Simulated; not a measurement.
Single-point calculation of CdSe$_{3}$S

The run: single-point calculation of CdSe$_{3}$S (5 atoms in the cell). Method and program: DFT, PBE, plane waves, PAW, no spin polarisation.

The structure was made by a generator, so it may or may not be a known phase. Some settings of this run were made unusual or wrong on purpose. Figures and captions count atoms from 1; the log counts them from 0 in places.

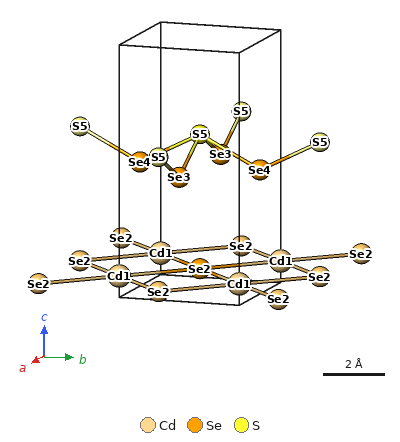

*The structure as given in the input (ball-and-stick view of the cell of the calculation, seen slightly off an axis; neighbours outside the cell are drawn fainter; atoms are numbered from 1 in the order of the input).*

Near neighbours in the crystal (not all of them lie inside the picture): Cd has 4 Se at 2.99 Å; Se has 4 Cd at 2.99 Å; Se has 2 S at 2.37 Å; S has 4 Se at 2.37 Å.

Input file
```yaml
crystal:
  lattice:
    - [4.2269281587, 0.0, 0.0]
    - [0.0, 4.2269281587, 0.0]
    - [0.0, 0.0, 8.5640585233]
  atoms:
    - { symbol: Cd, position: [0.0, 0.0, 0.0847725253] }
    - { symbol: Se, position: [0.5, 0.5, 0.0841126092] }
    - { symbol: Se, position: [0.0, 0.5, 0.4913700933] }
    - { symbol: Se, position: [0.5, 0.0, 0.4913700933] }
    - { symbol: S, position: [0.5, 0.5, 0.6162746791] }
basis:
  ecutwfc: 420
kpoints:
  mp_grid: { grid: [1, 1, 1] }
hamiltonian:
  xc: pbe
scf:
  occupations: { method: gaussian, width: 0.1 }
  max_iter: 100
output:
  forces: true
  eigenvalues: true
  stress: true
```

Launched with:
```bash
dft run input.yaml --threads 1 --pin off --max-ram 2560MiB --backend cpu --events-out ev --progress --plain --runs-dir out
```

What the program printed
```
Engine: dft, x86_64-unknown-linux-gnu
Pseudopotentials: kind: paw
Pseudopotential: Cd, paw, valence charge 20, recommended cutoff 420 eV (normal), Cd.paw
Pseudopotential: Se, paw, valence charge 16, recommended cutoff 420 eV (normal), Se.paw
Pseudopotential: S, paw, valence charge 6, recommended cutoff 420 eV (normal), S.paw
Functional definition: PBE
  parameter kappa = 0.804
  parameter beta = 0.06672455060314922
  exchange = pbe_x(kappa = kappa, mu = beta*pi^2/3)
  correlation = pbe_c(beta = beta)
Crystal: 5 atoms, lattice volume = 153.013 Å³
Basis set: ecut = 420 eV, 2977 PW (Γ), exchange–correlation on 60×60×120 points (8 copies of the dense FFT grid, shifted against one another)
Bands: 45, of which v1, the nominal top of the filled ones, is band 37 counted from 1 (36 counted from 0)
Symmetry: 8 space group operations
Space group: P4mm (ITA 99), of the structure as read, at distance tolerance 5.3e-5 Å
k-points: 1
Non-local potential: Cd, projectors of the file, l = 0: 3, l = 1: 2, l = 2: 2, l = 3: 1
Non-local potential: Se, projectors of the file, l = 0: 2, l = 1: 2, l = 2: 3, l = 3: 1
Non-local potential: S, projectors of the file, l = 0: 2, l = 1: 2, l = 2: 2
PAW form: soft (Blöchl's): semilocal exchange-correlation on the pseudo side does not see the compensation charge
PAW one-centre angular grid: Cd, 590 points (default); XC on 64 Gauss nodes
PAW one-centre angular grid: Se, 590 points (default); XC on 64 Gauss nodes
PAW one-centre angular grid: S, 110 points (default); XC on 64 Gauss nodes
Initial density: superposition of atomic densities (neutral atoms: chi_scale 0, normalization atom), corrected by the library's trained network
Initial wavefunctions: pseudopotential atomic-orbital guess
Functional: x = pbe(κ = 0.804, μ = 0.2195149727645171), c = pbe(β = 0.06672455060314922)
SCF iter   1: F=—  HF=-25557.481149 eV  |F-HF|=—  |Δ(HF+E_count)|=         —  Δρ=3.16e-2  dr2=3.04e0  ethr=1.77e-3  ⟨swp⟩=8.0  Hψ=180  notcnv=0
preconditioner: auto → LDOS  [insulator: Δε(μ)=0.413 eV  Ē_g=9.768 eV  σ=0.100 eV  W_gap=0.55  n_scr=38 (ndim 8)  ℏωp=18.0 eV  f_vac=0.177  D(μ)=27.49/eV (n_scr^D=482)  ε∞_Penn≈4.4  β→1.0]
SCF iter   2: F=—  HF=-25557.672394 eV  |F-HF|=—  |Δ(HF+E_count)|=   1.91e-1  Δρ=6.18e-2  dr2=2.46e1  ethr=1.77e-3  ⟨swp⟩=3.0  Hψ=86  notcnv=0  defer=1  recentre
SCF iter   3: F=—  HF=-25557.127432 eV  |F-HF|=—  |Δ(HF+E_count)|=   5.45e-1  Δρ=1.78e-2  dr2=1.25e0  ethr=1.77e-3  ⟨swp⟩=3.0  Hψ=83  notcnv=0  defer=1
SCF iter   4: F=—  HF=-25557.013496 eV  |F-HF|=—  |Δ(HF+E_count)|=   1.14e-1  Δρ=7.25e-3  dr2=3.14e-1  ethr=1.69e-3  ⟨swp⟩=2.0  Hψ=49  notcnv=0  defer=1
SCF iter   5: F=—  HF=-25557.001602 eV  |F-HF|=—  |Δ(HF+E_count)|=   1.19e-2  Δρ=5.71e-3  dr2=1.39e-1  ethr=4.25e-4  ⟨swp⟩=2.0  Hψ=55  notcnv=0  defer=1
SCF iter   6: F=—  HF=-25557.001299 eV  |F-HF|=—  |Δ(HF+E_count)|=   3.03e-4  Δρ=7.54e-3  dr2=4.80e-1  ethr=1.88e-4  ⟨swp⟩=2.0  Hψ=46  notcnv=0  defer=1  recentre
SCF iter   7: F=—  HF=-25556.987276 eV  |F-HF|=—  |Δ(HF+E_count)|=   1.40e-2  Δρ=3.14e-3  dr2=3.12e-2  ethr=1.88e-4  ⟨swp⟩=2.0  Hψ=45  notcnv=0  defer=1
SCF iter   8: F=—  HF=-25556.987151 eV  |F-HF|=—  |Δ(HF+E_count)|=   1.25e-4  Δρ=2.38e-3  dr2=2.63e-2  ethr=4.21e-5  ⟨swp⟩=1.0  Hψ=44  notcnv=0  defer=1
SCF iter   9: F=—  HF=-25556.986951 eV  |F-HF|=—  |Δ(HF+E_count)|=   2.00e-4  Δρ=2.41e-3  dr2=4.02e-2  ethr=3.56e-5  ⟨swp⟩=1.0  Hψ=44  notcnv=0  defer=1
SCF iter  10: F=—  HF=-25556.986014 eV  |F-HF|=—  |Δ(HF+E_count)|=   9.37e-4  Δρ=1.28e-3  dr2=8.24e-3  ethr=3.56e-5  ⟨swp⟩=1.0  Hψ=44  notcnv=0  defer=1
SCF iter  11: F=—  HF=-25556.985633 eV  |F-HF|=—  |Δ(HF+E_count)|=   3.81e-4  Δρ=5.01e-4  dr2=9.95e-4  ethr=1.11e-5  ⟨swp⟩=1.0  Hψ=44  notcnv=0  defer=1
SCF iter  12: F=—  HF=-25556.985863 eV  |F-HF|=—  |Δ(HF+E_count)|=   2.30e-4  Δρ=2.34e-4  dr2=1.26e-4  ethr=1.34e-6  ⟨swp⟩=1.0  Hψ=53  notcnv=0  defer=1
SCF iter  13: F=—  HF=-25556.985903 eV  |F-HF|=—  |Δ(HF+E_count)|=   3.95e-5  Δρ=6.82e-5  dr2=2.52e-5  ethr=1.70e-7  ⟨swp⟩=2.0  Hψ=59  notcnv=0  defer=1
SCF iter  14: F=—  HF=-25556.985995 eV  |F-HF|=—  |Δ(HF+E_count)|=   9.29e-5  Δρ=2.80e-5  dr2=1.79e-6  ethr=3.40e-8  ⟨swp⟩=2.0  Hψ=45  notcnv=0  defer=1
SCF iter  15: F=—  HF=-25556.985997 eV  |F-HF|=—  |Δ(HF+E_count)|=   1.66e-6  Δρ=1.84e-5  dr2=1.05e-6  ethr=2.41e-9  ⟨swp⟩=2.0  Hψ=65  notcnv=0  defer=1
SCF iter  16: F=—  HF=-25556.985997 eV  |F-HF|=—  |Δ(HF+E_count)|=   1.25e-7  Δρ=8.17e-6  dr2=1.85e-7  ethr=1.42e-9  ⟨swp⟩=2.0  Hψ=64  notcnv=0  defer=1
SCF iter  17: F=-25556.985997 eV  HF=-25556.985997 eV  |F-HF|=1.37e-9  |Δ(HF+E_count)|=   4.30e-8  Δρ=3.74e-6  dr2=3.06e-8  ethr=1.35e-10  ⟨swp⟩=10.0  Hψ=164  notcnv=0
SCF 1 converged in 17 iterations: F = -25556.985997 eV  dr2 = 3.06e-8
  greatest PAW one-centre occupation: 1.000 electrons in one spin orbital (limit 2), on the Cd atom at site 0 (counted from 0), in its partial waves of l = 0
```

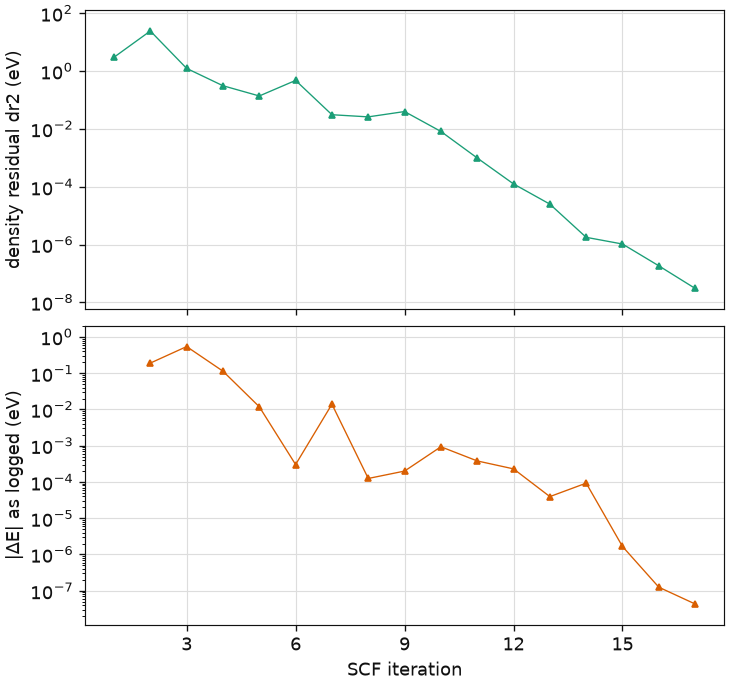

*Convergence of the self-consistent field: density residual dr2 and size of the energy change against the SCF iteration.*

The residual falls unevenly and jumps up by a factor of two or more 2 times on the way down.

```
SCF converged after 17 iterations
Free energy (F): -25556.985997 eV
Harris-Foulkes:  -25556.985997 eV  (|F-HF|=1.37e-9)
Internal energy: -25556.831925 eV  (E = F + TS)
E sigma→0 (E₀):  -25556.908961 eV
Entropy (-TS):   -0.154072 eV (-30.814 meV/atom)
Fermi energy:    4.752443 eV
--- Per-component energies (eV) ---
  E_band       = -1843.342174
  E_kinetic    = 967.656937
  E_local      = -13350.999852  (includes V_loc(G=0)·N_el)
  E_nonlocal   = -1720.592842
  E_hartree    = 6375.936628
  E_xc         = -583.060042
  E_vxc        = -598.707684  (∫ρ·V_xc dr)
  E_paw        = -10419.613795  (= ΣΔE_a)
  E_vpaw       = 107.421418  (= ΣTr[D̂ρ^β])
  E_aug_tail   = -0.001732  (compensation charges beyond the density's cutoff)
  E_ewald      = -6826.157227
  E_smearing   = -0.154072  (= −TS)
  E_closure    = -0.000000  (closes the sum)
  Σ components = -25556.985997   (vs F -25556.985997, Δ=0.00e0)
--- Forces (eV/Å), atoms counted from 1 ---
  atom   1  Cd    -0.00000000     0.00000000    -0.64999621
  atom   2  Se     0.00000000     0.00000000     1.71607290
  atom   3  Se    -0.00000000     0.00000000     1.03143431
  atom   4  Se     0.00000000     0.00000000     1.03143431
  atom   5  S      0.00000000     0.00000000    -3.12902523
  max |Σ_I F_I| component: 7.99e-5 eV/Å
--- Stress (GPa, compression-positive) ---
        9.624134       0.000000      -0.000000
        0.000000       9.624134       0.000000
       -0.000000       0.000000      -3.662491
  P = ⅓ Tr σ = 5.1953 GPa (51.953 kbar)
--- Band table (eV) ---
  k-point 0: bands = ["-97.2884", "-58.3500", "-58.3388", "-58.3388", "-43.0443", "-43.0365", "-43.0316", "-43.0114", "-42.8380", "-42.8380", "-42.6690", "-42.6690", "-42.6425", "-42.6352", "-40.7101", "-40.6784", "-40.6784", "-40.5969", "-40.5929", "-11.1659", "-6.1412", "-6.0837", "-5.0909", "-3.1243", "-3.0658", "-3.0394", "-3.0394", "-2.9715", "-1.3679", "-1.3679", "2.5708", "3.1428", "4.5347", "4.5347", "4.5925", "4.6268", "4.7565", "4.7565", "4.8439", "7.8491", "7.8491", "9.8616", "11.5237", "11.6101", "12.2442"]
```

Outcome

- outcome: converged
- space group (tolerance 0.01 Å): P4mm (99)
- electrons treated: 74
- free energy: −25556.9860 eV
- Fermi energy: 4.752 eV
- gap on the k-point mesh: none (metallic)
- pressure: 5.20 GPa
- largest force (length of the vector): 3.129 eV/Å
- hardware: 1 thread of Intel Xeon @ 2.50GHz (Skylake/Cascade Lake), 128 GiB of memory available, shared host
- wall time: 2.1 s
- peak memory: 0.38 GiB

Diagnosis

A setting was made wrong on purpose: one k-point for a small cell (`kpoints.mp_grid.grid`). One point cannot sample the zone of a small cell. The program still converged, but the numbers can't be taken as results for the intended system.
